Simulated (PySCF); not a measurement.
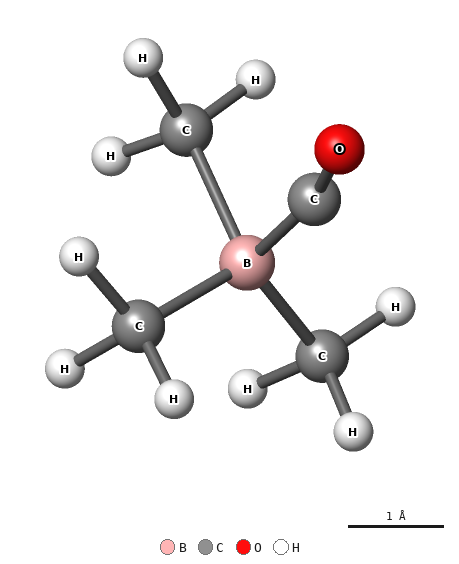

C4H9BO, before the relaxation. The picture is a ball-and-stick view, seen from a free direction.

The start comes from GFN2-xTB. Its atoms were then displaced at random by about 0.03 Å.

These are results of PBE0-D3(BJ)/def2-SVP geometry optimisation, gas phase in PySCF 2.14.0, density-fitted response routines, not measurements.

```xyz
15

B     0.1689   -0.0360    0.1818
C    -0.1273   -0.0506    1.6317
O    -0.6186   -0.1821    2.6528
C     1.7291    0.0361   -0.4049
H     1.6268    0.0371   -1.5118
H     2.1584   -0.8484   -0.0964
H     2.2207    0.8857   -0.0454
C    -0.7036    1.3966   -0.2814
H    -0.8967    1.3719   -1.2846
H    -0.2233    2.2849    0.0109
H    -1.7608    1.4221    0.2184
C    -0.7117   -1.3587   -0.1543
H    -1.8386   -1.3275    0.1570
H    -0.2825   -2.2405    0.2270
H    -0.7734   -1.4668   -1.2567
```

What does the optimiser find from here?

The energy falls by 85.4 kJ/mol in 9 geometry steps. O3 moves most after the best rigid fit: 0.65 Å. Largest moves by element: O 0.65 Å, C 0.21 Å, H 0.19 Å, B 0.18 Å. Some distances before and after: B1–C8 1.740 → 1.637 Å, B1–C2 1.480 → 1.562 Å, C8–H9 1.022 → 1.103 Å, C4–H6 1.030 → 1.102 Å. Bond angles that change, for instance: C2–B1–C4 122.1° → 105.2°, B1–C2–O3 164.6° → 179.8°, C2–B1–C12 94.9° → 105.4°.

Step by step:

```
step  E − E(0), kJ/mol
   0              0.00
   1            -74.75
   2            -80.83
   3            -82.97
   4            -83.84
   5            -84.75
   6            -85.17
   7            -85.36
   8            -85.41
   9            -85.43
```

The structure at the end:

```xyz
15

B    -0.0035   -0.0069    0.1515
C    -0.0158   -0.0027    1.7130
O    -0.0208    0.0024    2.8447
C     1.5788   -0.0068   -0.2657
H     1.6017    0.0022   -1.3685
H     2.1278   -0.9040    0.0624
H     2.1323    0.8816    0.0774
C    -0.7877    1.3621   -0.2856
H    -0.8122    1.3606   -1.3886
H    -0.2761    2.2862    0.0272
H    -1.8320    1.4118    0.0612
C    -0.7912   -1.3727   -0.2854
H    -1.8418   -1.4076    0.0438
H    -0.2956   -2.2995    0.0449
H    -0.7969   -1.3828   -1.3883
```

The end point in the same view:

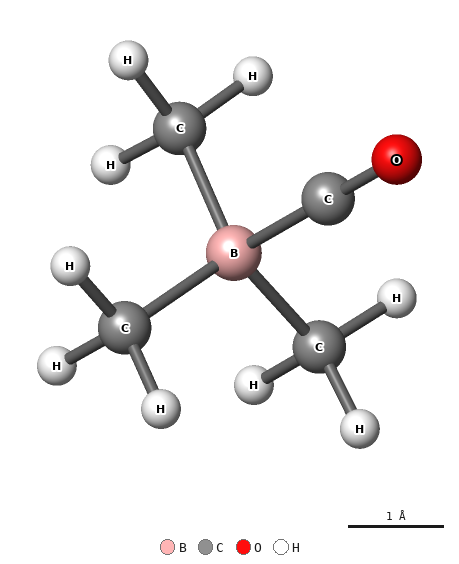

Cost: the PBE0-D3(BJ)/def2-SVP geometry optimisation behind this (15 atoms in its input) took 58 s of wall time on one thread of Arm Neoverse V1, with a peak memory of 0.53 GiB. The host was shared with other jobs, which can slow a run.
